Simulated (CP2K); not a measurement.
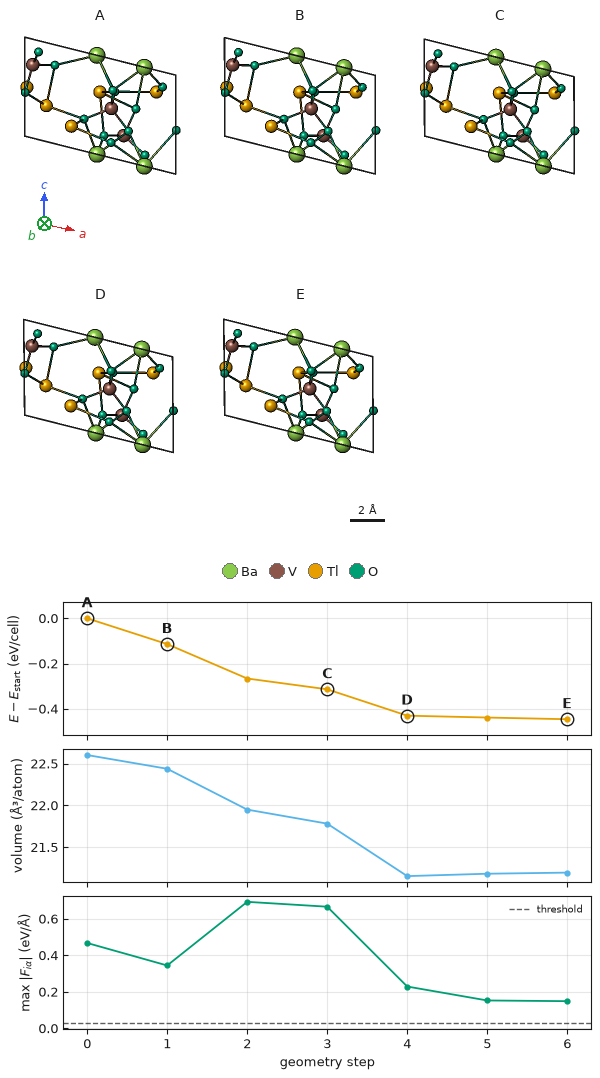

Frames of a relaxation of crystalline Ba$_{2}$Tl$_{5}$V$_{3}$O$_{12}$ (a generated structure, set up in C2), marked on the history of the run. A ball-and-stick model of the cell of the calculation, seen along the b axis.

The run lets cell and atoms move.

Computed with Kohn-Sham DFT of a periodic cell, LDA, GTH-PADE with SR-DZVP basis (CP2K). Set-up: k-point mesh 3 × 3 × 4; occupations fermi-dirac; smearing width 0.05 eV; target pressure 0 GPa; optimiser BFGS; collinear spin.

Describe the path.

Answer. The run was cut off at its time limit before the relaxation converged, so the last structure is only a point on the way. After 6 geometry steps the energy has fallen by 0.446 eV per cell of the calculation. The largest force component goes from 0.47 to 0.15 eV/Å. The pressure goes from −4.25 to −0.48 GPa. The largest moves relative to the cell, 0.044 Å, are those of Tl atoms. By element the largest moves are Tl 0.044 Å, O 0.032 Å, Ba 0.012 Å, V 0.010 Å. The volume changes by −6.2 %, with a = b 9.311 → 9.172 Å (−1.5 %), c 6.079 → 5.900 Å (−2.9 %), α 103.3° → 103.8°, β 103.3° → 103.8°. Near-neighbour distances that change, for instance: Ba–O 2.871 → 2.751 Å, O–Tl 2.625 → 2.519 Å, O–Tl 2.664 → 2.577 Å, O–Tl 2.554 → 2.468 Å. Bond angles that change, for instance: O–Ba–O 81.5° → 79.4°. The space group stays C2 (No. 5). From step 0 to 1: volume −0.7 %, energy −0.114 eV per cell of the calculation. From step 1 to 3: a Tl atom moves most (0.02 Å), volume −2.9 %, energy −0.200 eV per cell of the calculation. From step 3 to 4: O atoms move most (0.03 Å), volume −2.9 %, energy −0.117 eV per cell of the calculation. From step 4 to 6: volume +0.2 %, energy −15.7 meV per cell of the calculation.

| step | E − E(0), meV/atom | largest force component, eV/Å | pressure, GPa | volume, Å³/atom |
| --- | --- | --- | --- | --- |
| 0 | 0.00 | 0.4676 | -4.25 | 22.603 |
| 1 | -5.18 | 0.3444 | -3.38 | 22.439 |
| 2 | -12.09 | 0.6929 | -1.06 | 21.950 |
| 3 | -14.26 | 0.6663 | -0.68 | 21.782 |
| 4 | -19.56 | 0.2292 | 0.17 | 21.154 |
| 5 | -19.94 | 0.1529 | -0.18 | 21.183 |
| 6 | -20.27 | 0.1491 | -0.48 | 21.196 |

Timing: the LDA cell relaxation behind this (22 atoms in its input) was stopped at its time limit after 18 min of wall time on 6 MPI ranks of Arm Neoverse V2. Command: `OMP_NUM_THREADS=1 mpirun -n 6 cp2k.psmp -i ba2tl5v3o12_vcrelax.inp -o ba2tl5v3o12_vcrelax.out`. The host was shared, so the time is rough.
